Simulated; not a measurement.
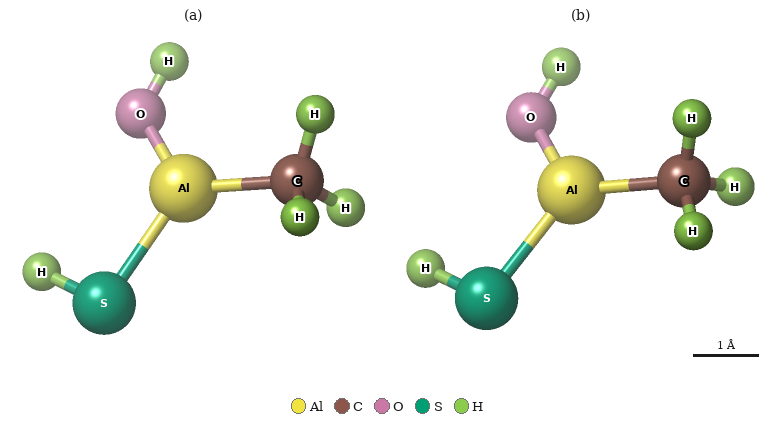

The structure of CH5AlOS before (left) and after (right) a relaxation, at one scale.

Style: ball-and-stick. Shown at a tilt.

It is one of the separated products of a reaction.

These are results of RKS PBE0-D4/def2-TZVP, not measurements. (force threshold 0.005 eV/Å; at most 200 steps)

### Describe what moved and what it gained.

The energy falls by 0.12 kcal/mol in 19 accepted moves (21 points after the start). The largest force component goes from 0.15 to 0.0038 eV/Å. The line search rejected the trial steps at points 15, 17 of the run, counted from 0. The forces were under the threshold at step 13 (counted from 0), but the run went on from there. The largest moves after the best rigid fit, 0.34 Å, are those of H atoms. Largest moves by element: H 0.34 Å, S 0.16 Å, O 0.12 Å, Al 0.04 Å, C 0.01 Å. Among other motions, groups turn about Al–C by about 25°.

The PBE0-D4/def2-TZVP relaxation behind this (9 atoms in its input) needed 23 s (wall time) on 8 threads of Arm Neoverse V2. Launch command: `dft run in.yaml --threads 8 --pin off --events-out ev --progress --plain --max-ram 19148MiB`. The host was shared, and the program was a development build.
